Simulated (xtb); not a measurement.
## Frequency calculation, with input and output: CH$_{2}$NOSi

System: CH$_{2}$NOSi, multiplicity 2, SMILES O=C=N[SiH2].
Method: GFN2-xTB (xtb 6.7.1 later snapshot).

The geometry was optimised with GFN2-xTB.

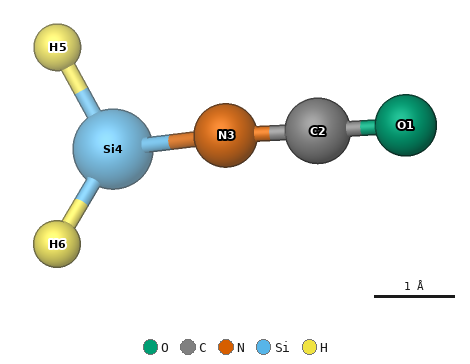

Fig. 1: The input geometry (ball-and-stick view, seen at a tilt; atoms are numbered from 1 in the order of the input). Bond lengths as drawn: C–N 1.19 Å, C–O 1.16 Å, H–Si 1.45 Å and N–Si 1.71 Å.

## The input (input.xyz)
```
6

O      1.070321    -2.019041     1.585283
C      0.634207    -1.168774     0.928084
N      0.235861    -0.245115     0.294873
Si    -0.659668     0.641281    -0.862493
H      0.272768     1.157091    -1.846395
H     -1.511489     1.570660    -0.145553
```

Run on 1 thread of Arm Neoverse V1, 24 GiB of memory available, shared host.

Launched with:
```bash
xtb input.xyz --ptb --raman --hess -u 1 > out.txt
```

## What the program printed
```
* xtb version 6.7.1
   ID    Z sym.   atoms
    1    8 O      1
    2    6 C      2
    3    7 N      3
    4   14 Si     4
    5    1 H      5, 6

           -------------------------------------------------
          |                Calculation Setup                |
           -------------------------------------------------

          program call               : xtb input.xyz --ptb --raman --hess -u 1
          coordinate file            : input.xyz
          omp threads                :                     1

           -------------------------------------------------
          |                 G F N 2 - x T B                 |
           -------------------------------------------------

      * Hamiltonian:
        H0-scaling (s, p, d)           1.850000    2.230000    2.230000
        zeta-weighting                 0.500000
      * Dispersion:
        s8                             2.700000
        a1                             0.520000
        a2                             5.000000
        s9                             5.000000
      * Repulsion:
        kExp                           1.500000    1.000000
        rExp                           1.000000
      * Coulomb:
        alpha                          2.000000
        third order                    shell-resolved
        anisotropic                    true
        a3                             3.000000
        a5                             4.000000
        cn-shift                       1.200000
        cn-exp                         4.000000
        max-rad                        5.000000

          ...................................................
          :                      SETUP                      :
          :.................................................:
          :  # basis functions                  24          :
          :  # atomic orbitals                  23          :
          :  # shells                           11          :
          :  # electrons                        21          :
          :  max. iterations                   250          :
          :  Hamiltonian                  GFN2-xTB          :
          :  restarted?                      false          :
          :  GBSA solvation                  false          :
          :  PC potential                    false          :
          :  electronic temp.          300.0000000     K    :
          :  accuracy                    1.0000000          :
          :  -> integral cutoff          0.2500000E+02      :
          :  -> integral neglect         0.1000000E-07      :
          :  -> SCF convergence          0.1000000E-05 Eh   :
          :  -> wf. convergence          0.1000000E-03 e    :
          :  Broyden damping             0.4000000          :
          :  net charge                          0          :
          :  unpaired electrons                  1          :
          ...................................................

 iter      E             dE          RMSdq      gap      omega  full diag
   1    -12.0165873 -0.120166E+02  0.594E+00    2.49       0.0  T
   2    -12.0300971 -0.135098E-01  0.352E+00    2.35       1.0  T
   3    -12.0305794 -0.482297E-03  0.153E+00    2.44       1.0  T
   4    -12.0322369 -0.165746E-02  0.608E-01    2.38       1.0  T
   5    -12.0323251 -0.882445E-04  0.221E-01    2.43       1.0  T
   6    -12.0325003 -0.175143E-03  0.792E-02    2.42       1.0  T
   7    -12.0325036 -0.334907E-05  0.322E-02    2.43       1.3  T
   8    -12.0325053 -0.171375E-05  0.234E-02    2.42       1.7  T
   9    -12.0325057 -0.345194E-06  0.101E-02    2.43       4.0  T
  10    -12.0325057 -0.713672E-07  0.893E-04    2.43      45.7  T
  11    -12.0325057 -0.863094E-09  0.169E-04    2.43     242.1  T

   *** convergence criteria satisfied after 11 iterations ***

         #    Occupation            Energy/Eh            Energy/eV
      -------------------------------------------------------------
         1        2.0000           -0.7371495             -20.0589
       ...           ...                  ...                  ...
         5        2.0000           -0.5720527             -15.5663
         6        2.0000           -0.5694823             -15.4964
         7        2.0000           -0.4851753             -13.2023
         8        2.0000           -0.4569173             -12.4334
         9        2.0000           -0.4464853             -12.1495
        10        2.0000           -0.4277290             -11.6391
        11        1.0000           -0.2950491              -8.0287 (HOMO)
        12                         -0.2058788              -5.6022 (LUMO)
        13                         -0.2031300              -5.5274
        14                         -0.1639973              -4.4626
        15                         -0.1468809              -3.9968
        16                         -0.1400822              -3.8118
       ...                                ...                  ...
        23                          1.3690550              37.2539
      -------------------------------------------------------------
                  HL-Gap            0.0891704 Eh            2.4264 eV
             Fermi-level           -0.3059265 Eh           -8.3247 eV

 SCC (total)                   0 d,  0 h,  0 min,  0.006 sec
 SCC setup                      ...        0 min,  0.000 sec (  1.250%)
 Dispersion                     ...        0 min,  0.000 sec (  0.508%)
 classical contributions        ...        0 min,  0.000 sec (  0.104%)
 integral evaluation            ...        0 min,  0.002 sec ( 34.654%)
 iterations                     ...        0 min,  0.003 sec ( 48.947%)
 molecular gradient             ...        0 min,  0.001 sec ( 11.186%)
 printout                       ...        0 min,  0.000 sec (  3.044%)

         :::::::::::::::::::::::::::::::::::::::::::::::::::::
         ::                     SUMMARY                     ::
         :::::::::::::::::::::::::::::::::::::::::::::::::::::
         :: total energy             -11.865250248641 Eh    ::
         :: gradient norm              0.000037991867 Eh/a0 ::
         :: HOMO-LUMO gap              2.426449039974 eV    ::
         ::.................................................::
         :: SCC energy               -12.032505857802 Eh    ::
         :: -> isotropic ES            0.031888876536 Eh    ::
         :: -> anisotropic ES          0.002767020895 Eh    ::
         :: -> anisotropic XC          0.007037010876 Eh    ::
         :: -> dispersion             -0.003175229083 Eh    ::
         :: repulsion energy           0.167255609162 Eh    ::
         :: add. restraining           0.000000000000 Eh    ::
         :: total charge              -0.000000000000 e     ::
         :::::::::::::::::::::::::::::::::::::::::::::::::::::

           -------------------------------------------------
          |                Numerical Hessian                |
           -------------------------------------------------
step length          :   0.00500
SCC accuracy         :   0.30000
Hessian scale factor :   1.00000
frozen atoms in %    :   0.00000    0
RMS gradient         :   0.00004
estimated CPU  time      0.00 min
Hessian matrix computed using GFN2-xTB.

           -------------------------------------------------
          |                      P T B                      |
           -------------------------------------------------

                              @@@ @

Calculating vibrational intensities using PTB ...
estimated CPU  time      0.01 min
... done.

writing file <hessian>, containing the non-mass-weighted Hessian matrix in atomic units (Eₕ/Bohr²).

 projected vibrational frequencies (cm⁻¹)
eigval :       -0.00    -0.00    -0.00     0.00     0.00     0.00
eigval :      -36.14   126.48   465.23   477.88   543.45   544.32
eigval :      653.77   724.33  1473.14  2361.23  2367.25  2496.59
           -------------------------------------------------
          |                Property Printout                |
           -------------------------------------------------

    * Orbital Energies and Occupations

         #    Occupation            Energy/Eh            Energy/eV
      -------------------------------------------------------------
         1        2.0000           -0.7371505             -20.0589
         2        2.0000           -0.7169138             -19.5082
         3        2.0000           -0.6632224             -18.0472
         4        2.0000           -0.5739406             -15.6177
         5        2.0000           -0.5720533             -15.5664
         6        2.0000           -0.5694829             -15.4964
         7        2.0000           -0.4851749             -13.2023
         8        2.0000           -0.4569170             -12.4333
         9        2.0000           -0.4464852             -12.1495
        10        2.0000           -0.4277286             -11.6391
        11        1.0000           -0.2950492              -8.0287 (HOMO)
        12                         -0.2058788              -5.6022 (LUMO)
        13                         -0.2031299              -5.5274
        14                         -0.1639972              -4.4626
        15                         -0.1468808              -3.9968
        16                         -0.1400821              -3.8118
        17                         -0.0174873              -0.4759
        18                         -0.0163411              -0.4447
        19                          0.2249159               6.1203
        20                          0.5485441              14.9266
        21                          0.6550166              17.8239
        22                          0.7542916              20.5253
        23                          1.3690553              37.2539
      -------------------------------------------------------------
                  HL-Gap            0.0891705 Eh            2.4265 eV
             Fermi-level           -0.3059265 Eh           -8.3247 eV

     #   Z          covCN         q      C6AA      α(0)
     1   8          0.856    -0.288    19.568     5.931
     2   6          1.783     0.318    24.079     7.932
     3   7          1.731    -0.297    28.459     7.893
     4  14          2.680     0.380   180.372    29.495
     5   1          0.922    -0.057     4.266     3.230
     6   1          0.922    -0.057     4.264     3.229
Molecule has the following symmetry elements: (sigma)
It seems to be the Cs point group

 Mol. C6AA /au·bohr⁶  :       1004.921688
 Mol. C8AA /au·bohr⁸  :      38452.459975
 Mol. α(0) /au        :         57.710240

Wiberg/Mayer (AO) data.
largest (>0.10) Wiberg bond orders for each atom

 ---------------------------------------------------------------------------
     #   Z sym  total        # sym  WBO       # sym  WBO       # sym  WBO
 ---------------------------------------------------------------------------
     1   8      2.320 --     2      1.878     3      0.335
     2   6      3.945 --     3      1.988     1      1.878
     3   7      3.408 --     2      1.988     4      1.003     1      0.335
     4  14      2.942 --     3      1.003     6      0.886     5      0.886
     5   1      0.996 --     4      0.886
     6   1      0.996 --     4      0.886
 ---------------------------------------------------------------------------

Topologies differ in total number of bonds
Writing topology from bond orders to xtbtopo.mol

molecular dipole:
                 x           y           z       tot (Debye)
 q only:       -0.674       0.701      -0.875
   full:       -0.545       0.799      -0.766       3.137
molecular quadrupole (traceless):
                xx          xy          yy          xz          yz          zz
 q only:        1.484       1.927      -1.892      -0.479       2.798       0.408
  q+dip:        1.245       1.734      -1.328      -1.953       2.746       0.082
   full:        1.456       2.219      -1.515      -1.875       3.298       0.059

           -------------------------------------------------
          |               Frequency Printout                |
           -------------------------------------------------
 projected vibrational frequencies (cm⁻¹)
eigval :       -0.00    -0.00    -0.00     0.00     0.00     0.00
eigval :      -36.14   126.48   465.23   477.88   543.45   544.32
eigval :      653.77   724.33  1473.14  2361.23  2367.25  2496.59
 reduced masses (amu)
    1:      5.54    2:     11.29    3:     10.46    4:     10.66    5:      3.40    6:      2.06
    7:      3.03    8:     10.40    9:     12.68   10:      6.17   11:      1.21   12:      1.13
   13:      5.74   14:      1.18   15:     14.40   16:      1.03   17:      1.06   18:     12.41
 IR intensities (km·mol⁻¹)
    1:      0.94    2:      0.50    3:      0.19    4:      1.30    5:      0.84    6:      0.73
    7:      7.51    8:      6.74    9:     32.97   10:     69.60   11:     57.59   12:     73.01
   13:     17.41   14:    171.65   15:      2.01   16:    117.83   17:     96.81   18:    804.85
 Raman intensities (Ä⁴*amu⁻¹)
    1:      2.01    2:      0.37    3:      0.22    4:      1.49    5:      2.90    6:      3.95
    7:      1.93    8:      0.19    9:      2.27   10:      1.74   11:      6.80   12:      6.48
   13:     22.52   14:     16.51   15:     23.83   16:    388.10   17:    145.70   18:      1.41
 output can be read by thermo (or use thermo option).
 writing <g98.out> molden fake output.
 recommended (thermochemical) frequency scaling factor: 1.0
           -------------------------------------------------
          |             Thermodynamic Functions             |
           -------------------------------------------------

cs  symmetry found (for desy threshold:  0.10E+00) used in thermo

          ...................................................
          :                      SETUP                      :
          :.................................................:
          :  # frequencies                          11      :
          :  # imaginary freq.                       1      :
          :  linear?                             false      :
          :  only rotor calc.                    false      :
          :  symmetry                               cs      :
          :  rotational number                       1      :
          :  scaling factor                  1.0000000      :
          :  rotor cutoff                   50.0000000 cm⁻¹ :
          :  imag. cutoff                  -20.0000000 cm⁻¹ :
          :.................................................:

    mode    ω/cm⁻¹     T·S(HO)/kcal·mol⁻¹    T·S(FR)/kcal·mol⁻¹   T·S(vib)
   ------------------------------------------------------------------------
       1    126.48    -0.89411 ( 97.62%)    -0.78132 (  2.38%)    -0.89142
   ------------------------------------------------------------------------

   temp. (K)  partition function   enthalpy   heat capacity  entropy
                                   cal/mol     cal/K/mol   cal/K/mol   J/K/mol
 298.15  VIB   3.41                 1133.440      8.630      6.229
         ROT  0.317E+05              888.727      2.981     23.577
         INT  0.108E+06             2022.168     11.611     29.807
         TR   0.187E+26             1481.212      4.968     38.744
         TOT                        3503.3803    16.5789    68.5502   286.8140

       T/K    H(0)-H(T)+PV         H(T)/Eh          T*S/Eh         G(T)/Eh
   ------------------------------------------------------------------------
    298.15    0.558299E-02    0.334533E-01    0.325704E-01    0.882930E-03
   ------------------------------------------------------------------------

         :::::::::::::::::::::::::::::::::::::::::::::::::::::
         ::                  THERMODYNAMIC                  ::
         :::::::::::::::::::::::::::::::::::::::::::::::::::::
         :: total free energy         -11.864367319174 Eh   ::
         ::.................................................::
         :: total energy              -11.865250248684 Eh   ::
         :: zero point energy           0.027870346511 Eh   ::
         :: G(RRHO) w/o ZPVE           -0.026987417001 Eh   ::
         :: G(RRHO) contrib.            0.000882929510 Eh   ::
         :::::::::::::::::::::::::::::::::::::::::::::::::::::
imag cut-off (cm-1) :    5.00
 found            1  significant imaginary frequency
 writing imag mode distorted coords to xtbhess.xyz
 for further optimization.

           -------------------------------------------------
          | TOTAL ENERGY              -11.865250248684 Eh   |
          | TOTAL ENTHALPY            -11.831796910313 Eh   |
          | TOTAL FREE ENERGY         -11.864367319174 Eh   |
          | GRADIENT NORM               0.000039650947 Eh/α |
          | HOMO-LUMO GAP               2.426452643573 eV   |
           -------------------------------------------------

------------------------------------------------------------------------
------------------------------------------------------------------------
 total:
 *  cpu-time:     0 d,  0 h,  0 min,  0.702 sec
 * ratio c/w:     0.945 speedup
 SCF:
 *  cpu-time:     0 d,  0 h,  0 min,  0.004 sec
 * ratio c/w:     0.636 speedup
 analytical hessian:
 *  cpu-time:     0 d,  0 h,  0 min,  0.689 sec
 * ratio c/w:     0.947 speedup
```

## File vibspectrum
```
$vibrational spectrum
#  mode     symmetry     wave number   IR intensity   Raman activity   Raman scatt. cross-section   selection rules
#                           (cm⁻¹)      (km*mol⁻¹)      (Å⁴*amu⁻¹)             (Å²*sr⁻¹)              IR     RAMAN
     1                      -0.00         0.00000         0.00000             0.00000E+00              -       -
     2                      -0.00         0.00000         0.00000             0.00000E+00              -       -
     3                      -0.00         0.00000         0.00000             0.00000E+00              -       -
     4                       0.00         0.00000         0.00000             0.00000E+00              -       -
     5                       0.00         0.00000         0.00000             0.00000E+00              -       -
     6                       0.00         0.00000         0.00000             0.00000E+00              -       -
     7        a            -36.14         7.51343         1.92678             0.23477E-12             YES     YES
     8        a            126.48         6.73947         0.19136             0.26875E-14             YES     YES
     9        a            465.23        32.96753         2.27411             0.41335E-14             YES     YES
    10        a            477.88        69.59838         1.73762             0.30452E-14             YES     YES
    11        a            543.45        57.58876         6.79572             0.10027E-13             YES     YES
    12        a            544.32        73.00831         6.47914             0.95403E-14             YES     YES
    13        a            653.77        17.40651        22.52182             0.26140E-13             YES     YES
    14        a            724.33       171.65288        16.51336             0.16824E-13             YES     YES
    15        a           1473.14         2.01056        23.83377             0.98404E-14             YES     YES
    16        a           2361.23       117.83088       388.09964             0.81552E-13             YES     YES
    17        a           2367.25        96.81332       145.69784             0.30494E-13             YES     YES
    18        a           2496.59       804.84599         1.41336             0.27208E-15             YES     YES
$end
```

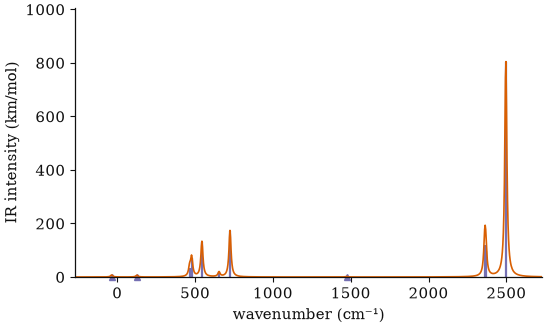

Fig. 2: Harmonic infrared spectrum, unscaled: sticks (degenerate modes added up, dark ones marked on the axis) with a Lorentzian envelope of 16 cm⁻¹ full width, scaled to the tallest stick; imaginary modes are drawn at negative wavenumbers. 12 modes from 36i to 2497 cm⁻¹, 1 imaginary beyond 8i (36i cm⁻¹): not a clean minimum; so soft a mode can be a shallow saddle, an incomplete relaxation or noise of the force constants. The strongest line is at 2497 cm⁻¹ (805 km/mol). All modes, in cm⁻¹ (km/mol): 36i (7.5), 126 (6.7), 465 (33), 478 (70), 543 (58), 544 (73), 654 (17.4), 724 (172), 1473 (2.0), 2361 (118), 2367 (97), 2497 (805).

## Key numbers

```tsv
quantity	value
outcome	converged
electrons treated	21
total energy	−11.865250 hartree
dispersion energy	−0.003175 hartree
basis functions	24
zero-point energy	0.027870 hartree
dipole moment	3.14 D
wavenumbers, lowest and highest	36i and 2497 cm⁻¹
wall time	0.76 s
peak memory	0.072 GiB
```

The record of the run, not the program, notes: no spin polarisation: high-spin states lie too high.
